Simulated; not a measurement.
# TiSeS monolayer, Janus: phonon inputs changed

Aim: a phonon run on TiSeS monolayer, Janus at the usual settings, then tests of other inputs against it.

Calculated with an electronic-structure code; DFT PBEsol, scalar-relativistic, plane waves, PAW.

### 1. The starting structure

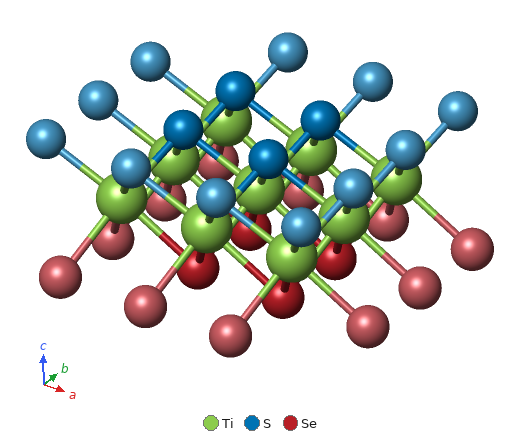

The cell as given, slightly off an axis (titanium green, sulfur blue, selenium red). 2×2×1 cells are drawn. Some periodic images of atoms are drawn too.

The cell holds 3 atoms: 1 Ti, 1 S and 1 Se. Cell: a = 3.410 Å, b = 3.410 Å, c = 30.000 Å, α = 90.0°, β = 90.0°, γ = 120.0°. Vacuum lies along c.

### 2. Linear response at the zone centre

The cell comes from relaxations at this level that are not shown. The zone centre comes first: it holds the modes that light can see, as far as symmetry allows. No field response is asked, since the mesh shows no gap.

input.yaml

```yaml
crystal:
  lattice:
    - [3.4100483429, 0.0, 0.0]
    - [-1.7050241714, 2.9531884931, 0.0]
    - [0.0, 0.0, 30.0]
  atoms:
    - { symbol: Ti, position: [0.0, 0.0, 0.3353172443] }
    - { symbol: S, position: [0.3333333333, 0.6666666667, 0.3801414236] }
    - { symbol: Se, position: [0.6666666667, 0.3333333333, 0.2812079988] }
  periodic: [true, true, false]
kpoints:
  mp_grid: { grid: [18, 18, 1] }
hamiltonian:
  xc: pbesol
scf:
  occupations: { method: methfessel_paxton, width: 0.15 }
output:
  eigenvalues: true
phonons:
  method: dfpt
```

Command:

```
$ dft run input.yaml --threads 8 --pin off --max-ram 14336MiB --backend cpu --events-out ev --progress --plain --runs-dir out
```

Numbers of over 12 decimals in the logs are rounded to 6 here.

Log:

```text
Engine: dft, aarch64-unknown-linux-gnu
Pseudopotentials: kind: paw
Pseudopotential: Ti, paw, valence charge 12, recommended cutoff 420 eV (normal), Ti.paw
Pseudopotential: S, paw, valence charge 6, recommended cutoff 420 eV (normal), S.paw
Pseudopotential: Se, paw, valence charge 16, recommended cutoff 420 eV (normal), Se.paw
Functional definition: PBEsol
  exchange = pbesol_x
  correlation = pbesol_c
Crystal: 3 atoms, lattice volume = 302.115 Å³
Basis set: ecut = 420 eV, 5909 PW (Γ), exchange–correlation on 48×48×432 points (8 copies of the dense FFT grid, shifted against one another)
Bands: 21, of which v1, the nominal top of the filled ones, is band 17 counted from 1 (16 counted from 0)
Symmetry: 6 space group operations
k-points: 91 of 324 (irreducible under 2 space group operations, time reversal used)
Non-local potential: Ti, projectors of the file, l = 0: 3, l = 1: 2, l = 2: 3, l = 3: 1
Non-local potential: S, projectors of the file, l = 0: 2, l = 1: 2, l = 2: 2
Non-local potential: Se, projectors of the file, l = 0: 2, l = 1: 2, l = 2: 3, l = 3: 1
PAW form: soft (Blöchl's): semilocal exchange-correlation on the pseudo side does not see the compensation charge
PAW frozen core: Ti, regenerated for the run's functional, and the local potential with it (the file was generated under x = pbe(κ = 0.804, μ = 0.219515), c = pbe(β = 0.066725))
PAW frozen core: S, regenerated for the run's functional, and the local potential with it (the file was generated under x = pbe(κ = 0.804, μ = 0.219515), c = pbe(β = 0.066725))
PAW frozen core: Se, regenerated for the run's functional, and the local potential with it (the file was generated under x = pbe(κ = 0.804, μ = 0.219515), c = pbe(β = 0.066725))
PAW one-centre angular grid: Ti, 590 points (default); XC on 64 Gauss nodes
PAW one-centre angular grid: S, 110 points (default); XC on 64 Gauss nodes
PAW one-centre angular grid: Se, 590 points (default); XC on 64 Gauss nodes
Initial density: superposition of atomic densities (neutral atoms: chi_scale 0, normalization atom), corrected by the library's trained network
Initial wavefunctions: pseudopotential atomic-orbital guess
Functional: x = pbesol(κ = 0.804, μ = 0.123457), c = pbesol(β = 0.046)
SCF iter   1: F=—  HF=-8786.712319 eV  |F-HF|=—  |Δ(HF+E_count)|=         —  Δρ=3.06e-3  dr2=2.25e-1  ethr=1.77e-3  ⟨swp⟩=10.2  Hψ=12479  notcnv=0
preconditioner: auto → LDOS  [metal: Δε(μ)=0.051 eV  Ē_g=7.016 eV  σ=0.150 eV  W_gap=0.28  n_scr=18 (ndim 8)  ℏωp=8.5 eV  f_vac=0.774  D(μ)=0.87/eV (n_scr^D=6)  β→1.0]
SCF iter   2: F=—  HF=-8786.723048 eV  |F-HF|=—  |Δ(HF+E_count)|=   1.07e-2  S|Δr|=    0.00e0  Δρ=3.71e-3  dr2=3.92e-1  ethr=6.63e-4  ⟨swp⟩=2.4  Hψ=3576  notcnv=0
SCF iter   3: F=—  HF=-8786.692343 eV  |F-HF|=—  |Δ(HF+E_count)|=   3.07e-2  S|Δr|=    0.00e0  Δρ=7.02e-4  dr2=3.74e-3  ethr=6.63e-4  ⟨swp⟩=2.4  Hψ=2673  notcnv=0
SCF iter   4: F=—  HF=-8786.691755 eV  |F-HF|=—  |Δ(HF+E_count)|=   5.88e-4  S|Δr|=    0.00e0  Δρ=1.78e-4  dr2=8.85e-5  ethr=1.10e-5  ⟨swp⟩=3.0  Hψ=3442  notcnv=0
SCF iter   5: F=—  HF=-8786.691861 eV  |F-HF|=—  |Δ(HF+E_count)|=   1.06e-4  S|Δr|=    0.00e0  Δρ=4.03e-5  dr2=5.77e-6  ethr=2.60e-7  ⟨swp⟩=3.1  Hψ=4071  notcnv=0
SCF iter   6: F=—  HF=-8786.691863 eV  |F-HF|=—  |Δ(HF+E_count)|=   2.37e-6  S|Δr|=    0.00e0  Δρ=1.33e-5  dr2=6.52e-7  ethr=1.70e-8  ⟨swp⟩=3.0  Hψ=4251  notcnv=0
SCF iter   7: F=—  HF=-8786.691865 eV  |F-HF|=—  |Δ(HF+E_count)|=   1.73e-6  S|Δr|=    0.00e0  Δρ=3.84e-6  dr2=5.36e-8  ethr=1.92e-9  ⟨swp⟩=3.2  Hψ=3647  notcnv=0
SCF iter   8: F=—  HF=-8786.691865 eV  |F-HF|=—  |Δ(HF+E_count)|=   1.94e-7  S|Δr|=    0.00e0  Δρ=1.26e-6  dr2=5.46e-9  ethr=1.58e-10  ⟨swp⟩=3.2  Hψ=3582  notcnv=0
SCF iter   9: F=—  HF=-8786.691865 eV  |F-HF|=—  |Δ(HF+E_count)|=   4.31e-8  S|Δr|=    0.00e0  Δρ=3.43e-7  dr2=2.50e-10  ethr=1.61e-11  ⟨swp⟩=3.2  Hψ=3491  notcnv=0
SCF iter  10: F=—  HF=-8786.691865 eV  |F-HF|=—  |Δ(HF+E_count)|=   1.03e-8  S|Δr|=    0.00e0  Δρ=8.79e-8  dr2=2.26e-11  ethr=1.00e-12  ⟨swp⟩=3.2  Hψ=3681  notcnv=0
SCF iter  11: F=-8786.691865 eV  HF=-8786.691865 eV  |F-HF|=2.55e-10  |Δ(HF+E_count)|=  9.46e-10  S|Δr|=    0.00e0  Δρ=2.52e-8  dr2=4.09e-12  ethr=1.00e-12  ⟨swp⟩=11.7  Hψ=12844  notcnv=0
SCF 1 converged in 11 iterations: F = -8786.691865 eV  dr2 = 4.09e-12
  greatest PAW one-centre occupation: 1.000 electrons in one spin orbital (limit 2), on the Se atom at site 2 (counted from 0), in its partial waves of l = 2
DFPT response loops at Γ: preconditioner auto → none (partly filled bands, converged f_vac=0.775); β = 0.50; Broyden in place of MSR1
SCF converged after 11 iterations
Stability not checked: this state was not tested for a lower state beside it, because cold or Methfessel-Paxton smearing, or corrected tetrahedra, fill the levels in a way that the test cannot read (fill_not_monotonic; see scf.lower_state_search)
Free energy (F): -8786.691865 eV
Harris-Foulkes:  -8786.691865 eV  (|F-HF|=2.55e-10)
Internal energy: -8786.692102 eV  (E = F + TS)
E sigma→0 (E₀):  -8786.691924 eV
Entropy (-TS):   0.000237 eV (0.079 meV/atom)
Fermi energy:    -5.422875 eV
--- Per-component energies (eV) ---
  E_band       = -1058.697642
  E_kinetic    = 498.162931
  E_local      = -66618.087604  (includes V_loc(G=0)·N_el)
  E_nonlocal   = -556.538309
  E_hartree    = 32940.875386
  E_xc         = -297.155225
  E_vxc        = -308.213739  (∫ρ·V_xc dr)
  E_paw        = -3473.364499  (= ΣΔE_a)
  E_vpaw       = 44.228714  (= ΣTr[D̂ρ^β])
  E_aug_tail   = -0.000461  (compensation charges beyond the density's cutoff)
  E_ewald      = 28718.205895
  E_core_change = 1.209784  (= ΣΔE_core)
  E_smearing   = 0.000237  (= −TS)
  E_closure    = -0.000000  (closes the sum)
  Σ components = -8786.691865   (vs F -8786.691865, Δ=0.00e0)
--- Band table (eV; the first three rows and the last of 91) ---
  k-point 0: bands = [... 13 lower, -8.1139, -7.1070, -4.9833, -4.9833, -4.9376, -4.9376, -4.4491, -1.7011]
  k-point 1: bands = [... 13 lower, -8.1040, -6.9846, -5.4894, -5.3347, -4.7877, -4.5976, -4.2976, -1.8922]
  k-point 2: bands = [... 13 lower, -8.0783, -6.7852, -6.2102, -5.6884, -4.8147, -4.2818, -4.0836, -2.2697]
  k-point 90: bands = [... 13 lower, -8.6901, -8.3501, -7.9750, -7.3713, -4.5061, -4.0062, -3.6967, -2.6615]
--- Phonons (Γ-DFPT): 6 representative perturbations + reference, on 91 of 324 k-points (Σ response iterations 32) ---
  k mesh reduced under 2 symmetry operations, with k and −k counted as one. Each operation leaves every solved perturbation unchanged. A smaller set is not used because it would not reduce the number of displacements times k-points to solve
  ASR residual: 3.308e-5 → 0.000e0 eV/Å²; symmetrization residual: 5.480e-6 eV/Å²
  ASR residual per site (eV/Å²): 3.31e-5 1.38e-5 1.83e-5
  Γ frequencies (cm⁻¹): 0.00 0.00 0.00 121.69 121.69 227.90 227.90 245.52 370.77
  non-analytic LO–TO correction: not included (Born effective charges unavailable; polar crystals: no LO–TO splitting at Γ)
```

Elapsed: 74 s, on 8 threads of Arm Neoverse V1, shared host; peak memory 2.4 GiB.

Reading the cycles: dr2 is the Hartree energy of the density residual (eV), the measure of convergence; HF is the Harris–Foulkes estimate of the energy, which meets the free energy F at convergence.

This step gave:

```yaml
gap_on_the_k_mesh: 0 eV
sum_rule_residual_before_enforcement: 3.31e-5 eV/Å²
point_group: 3m
area_per_atom: 3.357 Å²
highest_optical_mode_at_the_zone_centre_no_lo_to_term: 370.8 cm⁻¹
lowest_optical_zone_centre_mode: 121.7 cm⁻¹
```

Patterns of degenerate modes are one choice out of their space. Modes at Γ, with each element's share of the kinetic energy:

```tsv
mode	frequency (cm⁻¹)	symmetry	Ti %	S %	Se %
1	0.0	acoustic	30	20	50
2	0.0	acoustic	30	20	50
3	0.0	acoustic	30	20	50
4	121.7	E	52	3	45
5	121.7	E	52	3	45
6	227.9	E	18	77	5
7	227.9	E	18	77	5
8	245.5	A1	15	38	48
9	370.8	A1	55	42	3
```

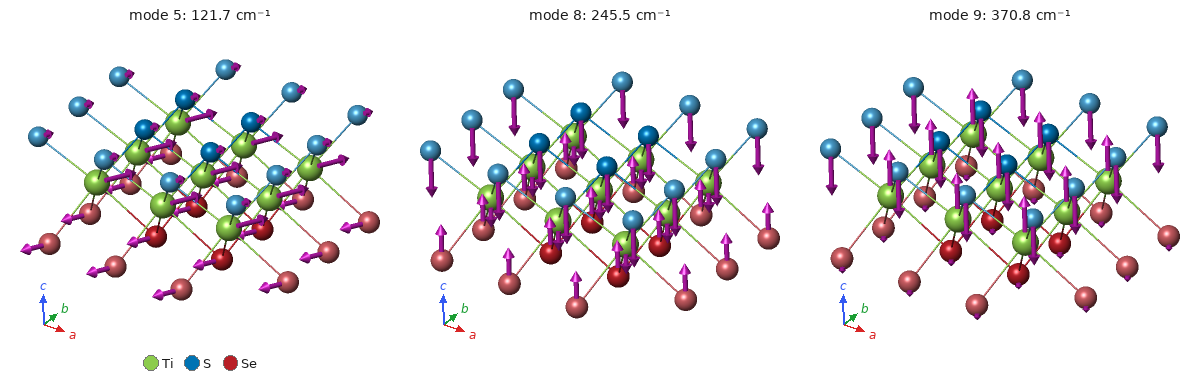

Displacement patterns of modes 5, 8 and 9 at Γ; arrows are exaggerated. 2×2×1 cells are drawn. Some periodic images of atoms are drawn too.

Before it was imposed, the acoustic sum rule was missed by 3.3e-5 eV/Å². Small misses are needed for a sound result but don't prove that mesh and cutoff are converged. The lowest optical mode is real, 122 cm⁻¹.

### 3. Response at finite wavevector

Stability and thermal properties need the whole zone. Linear response on a 6×6×1 q mesh gives force constants as far as a supercell of that size would.

input.yaml, as its differences from that of step 2:

```diff
@@ -20 +20,10 @@
   method: dfpt
+  qmesh: [6, 6, 1]
+  temperatures: { t_max: 1000, t_step: 50 }
+  qpath:
+    path:
+      - [0.0, 0.0, 0.0]
+      - [0.5, 0.0, 0.0]
+      - [0.33333333, 0.33333333, 0.0]
+      - [0.0, 0.0, 0.0]
+    npoints: 10
```

Log:

```text
[...]
Crystal: 3 atoms, lattice volume = 302.115 Å³
Basis set: ecut = 420 eV, 5909 PW (Γ), exchange–correlation on 48×48×432 points (8 copies of the dense FFT grid, shifted against one another)
Bands: 21, of which v1, the nominal top of the filled ones, is band 17 counted from 1 (16 counted from 0)
Symmetry: 6 space group operations
k-points: 37 of 324 (time reversal used)
[...]
SCF iter   1: F=—  HF=-8786.712240 eV  |F-HF|=—  |Δ(HF+E_count)|=         —  Δρ=3.06e-3  dr2=2.26e-1  ethr=1.77e-3  ⟨swp⟩=10.1  Hψ=5051  notcnv=0
[...]
SCF iter  11: F=-8786.691865 eV  HF=-8786.691865 eV  |F-HF|=1.53e-10  |Δ(HF+E_count)|=  9.88e-10  S|Δr|=    0.00e0  Δρ=2.49e-8  dr2=4.70e-12  ethr=1.00e-12  ⟨swp⟩=11.8  Hψ=5189  notcnv=0
SCF 1 converged in 11 iterations: F = -8786.691865 eV  dr2 = 4.70e-12
[...]
phonons: the bands overlap, so this run is a metal and interpolates without the dipole-dipole term. If the crystal is really an insulator or semiconductor, its LO-TO splitting is missing
NSCF: frozen V_eff on 37 k-points
WARN: eigensolver did not converge in 37 slots of this pass, the one above among them; of largest residual over every band (k=19): 1 band(s) unlocked (lowest unlocked band 20, counted from 0; max residual 1.61e-2 eV among the unlocked bands, 1.61e-2 eV over every band); of lowest unlocked band (k=0): band 20
[...]
DFPT response loops at q = (0, 0, 0) (fractional): preconditioner auto → none (partly filled bands, converged f_vac=0.775); β = 0.50; Broyden in place of MSR1
[...]
SCF converged after 11 iterations
[...]
Free energy (F): -8786.691865 eV
[...]
Internal energy: -8786.692102 eV  (E = F + TS)
E sigma→0 (E₀):  -8786.691924 eV
Entropy (-TS):   0.000237 eV (0.079 meV/atom)
Fermi energy:    -5.422875 eV
[...]
--- Band table (eV; the first three rows and the last of 37) ---
  k-point 0: bands = [... 13 lower, -8.1139, -7.1070, -4.9833, -4.9833, -4.9376, -4.9376, -4.4491, -1.7011]
  k-point 1: bands = [... 13 lower, -8.1040, -6.9846, -5.4894, -5.3347, -4.7877, -4.5976, -4.2976, -1.8922]
  k-point 2: bands = [... 13 lower, -8.0783, -6.7852, -6.2102, -5.6884, -4.8147, -4.2818, -4.0836, -2.2697]
  k-point 36: bands = [... 13 lower, -9.6069, -8.3084, -7.9614, -7.8250, -4.2370, -3.9445, -3.8454, -2.3742]
--- Phonons (Γ-DFPT): 6 representative perturbations + reference (Σ response iterations 35) ---
  ASR residual: 3.988e-5 → 0.000e0 eV/Å²; symmetrization residual: 1.062e-5 eV/Å²
  ASR residual per site (eV/Å²): 3.99e-5 1.35e-5 8.45e-6
  Γ frequencies (cm⁻¹): 0.00 0.00 0.00 121.69 121.69 227.90 227.90 245.52 370.77
--- Phonons (arbitrary-q DFPT): 7 irreducible q on the 6×6×1 mesh ---
  q = [0.0000, 0.0000, 0.0000] (star 1, of the zone-centre solve; hermiticity 1.42e-6, symmetrization 6.26e-11): -0.00 -0.00 0.00 121.69 121.69 227.90 227.90 245.52 370.77
  q = [0.0000, 0.1667, 0.0000] (star 6, 9 solved perturbations on 171 of 324 k-point pairs; hermiticity 1.07e-6, symmetrization 2.02e-9): 24.99 59.28 93.51 134.50 173.78 238.70 239.37 285.19 359.24
[...]
q = [0.1667, 0.1667, 0.0000] (star 6, 6 solved perturbations in 1485 linear systems a pass and spin channel, the states on 324 of 324 k-point pairs; hermiticity 9.09e-7, symmetrization 2.17e-9): 60.31 96.10 140.60 160.78 206.48 229.94 258.64 313.00 347.91
[...]
sum rule: each row above includes the acoustic sum rule's correction from the zone centre's row sums; it moved no ω² by more than (0.48 cm⁻¹)²
  mesh force constants: q→R imaginary residual 2.93e-18; ASR residual 3.988e-5 → 0.000e0 eV/Å²; symmetrization residual 7.105e-15 eV/Å²
  interpolated dispersion: 31 rows × 9 modes
  density of states and harmonic sums: on the 24×24×1 q-mesh, interpolated from the force constants of a 6×6×1 supercell (no non-analytic term)
  largest difference from the sums on the solved wave vectors: F 3.80e-2 eV, S 4.79e-5 and C_V 1.02e-5 eV/K
  zero-point energy: 0.111413 eV/cell   skipped modes (ω ≤ 0): 7, of them read as no rigid motion or as one in doubt: 4 (4.688e-2 modes/cell left out, lowest -82.56 cm⁻¹)   left out of the sums: 5.79e-3 of the cell's modes: C_V's classical limit lies that fraction below 3 k_B per atom; for a crystal, a wire or a layer, F and S can be off by more, and a phonons.interpolated_qmesh denser along its periods is the remedy for the sampling
```

It took 20 min on 8 threads; peak memory 4.6 GiB; 2.6 h of CPU time.

Numbers from this step:

```yaml
sum_rule_residual_before_enforcement: 3.99e-5 eV/Å²
lowest_frequency_on_the_path: -82.56 cm⁻¹
highest_frequency_on_the_path_or_at_a_solved_wavevector: 370.8 cm⁻¹
lowest_mode_on_the_q_mesh_acoustic_modes_at_gamma_apart: -82.56 cm⁻¹
```

Frequencies (cm⁻¹) solved at each irreducible wavevector; negative means imaginary. Frequencies by wavevector, by row:

```tsv
q in reciprocal lattice units	star	mode 1	mode 2	mode 3	mode 4	mode 5	mode 6	mode 7	mode 8	mode 9
0 0 0	1	0	0	0	121.7	121.7	227.9	227.9	245.5	370.8
0 0.1667 0	6	25	59.3	93.5	134.5	173.8	238.7	239.4	285.2	359.2
0 0.3333 0	6	75.4	91.4	116.4	152.2	209.3	230.8	233.4	301.8	352.6
0 -0.5 0	3	-82.6	101.8	129.7	163.7	204.5	222.6	229	306.6	354.9
0.1667 0.1667 0	6	60.3	96.1	140.6	160.8	206.5	229.9	258.6	313	347.9
0.1667 0.3333 0	12	93	131.1	159.9	181.6	207.9	227.2	274.9	303.9	347.1
0.3333 0.3333 0	2	97.4	147.8	161	204.4	207.5	224.2	300.1	303	334.5
```

Symmetry leaves 7 wavevectors to solve. The lowest mode among them, the acoustic zeros apart, lies at q = (0, -0.5, 0) and is imaginary, 82.6i cm⁻¹, so the energy falls along it.

### 4. Test: a key typed from memory

The change under test: a key typed from memory. Against the base run the input also has no q mesh and a cap on SCF iterations.

input.yaml, the sections that differ from step 3:

```yaml
scf:
  occupations: { method: methfessel_paxton, width: 0.15 }
  max_iter: 80
phonons:
  method: dfpt
  eigenvector: [2, 2, 2]
# crystal, kpoints, hamiltonian, output: as in step 3
```

Log:

```text
Error: YAML parse error: error: line 22 column 3: unknown field `eigenvector`, expected one of method, supercell, amplitude, qpath, qmesh, interpolated_qmesh, qpoints, eigenvectors, temperatures, dr2_threshold, exx_dynamical_matrix_threshold, symmetry_images, mixed_precision, dielectric, raman, dynamical_quadrupoles, non_analytic_term, field_mesh, carrier_screening, isolated, response_accuracy, lo_to_directions, rigi [...]
  --> <input>:22:3
   |
20 | phonons:
21 |   method: dfpt
22 |   eigenvector: [2, 2, 2]
   |   ^ unknown field `eigenvector`, expected one of method, supercell, amplitude, qpath, qmesh, interpolated_qmesh, qpoints, eigenvectors, temperatures, dr2_threshold, exx_dynamical_matrix_threshold, symmetry_images, mixed_precision, dielectric, raman, dynamical_quadrupoles, non_analytic_term, field_mesh, carrier_screening, isolated, response_accuracy, lo_to_directions, rigid_motions, displaced_sites, displacement_patterns, masses, electron_phonon_deformation_potentials, third_order, lattice_thermal_conductivity, electrical_resistivity, superconductivity, electron_phonon_force_constants, electron_occupations, carrier_mobility, self_consistent, thermal_expansion, commensurate_couplings
```

Run time: 0.02 s. Hardware: 8 threads; peak memory 0.022 GiB.

The input was rejected at the start.

The program's message: “Error: YAML parse error: error: line 22 column 3: unknown field `eigenvector`, expected one of method, supercell, amplitude, qpath, qmesh, interpolated_qmesh, qpoints, eigenvectors, temperatures, dr2_ …”

A key was misspelt on purpose.

(Continued in part 2 of 2.)

[Logs are printed without paths, hosts, clocks, repeated set-up lines and the standing remarks that a program may print on its own settings, such as how far it seeks lower states.]

[Hosts, paths, dates, database ids (printed as entryN), source tags and the programs' standing remarks are cut or masked in the printed files.]
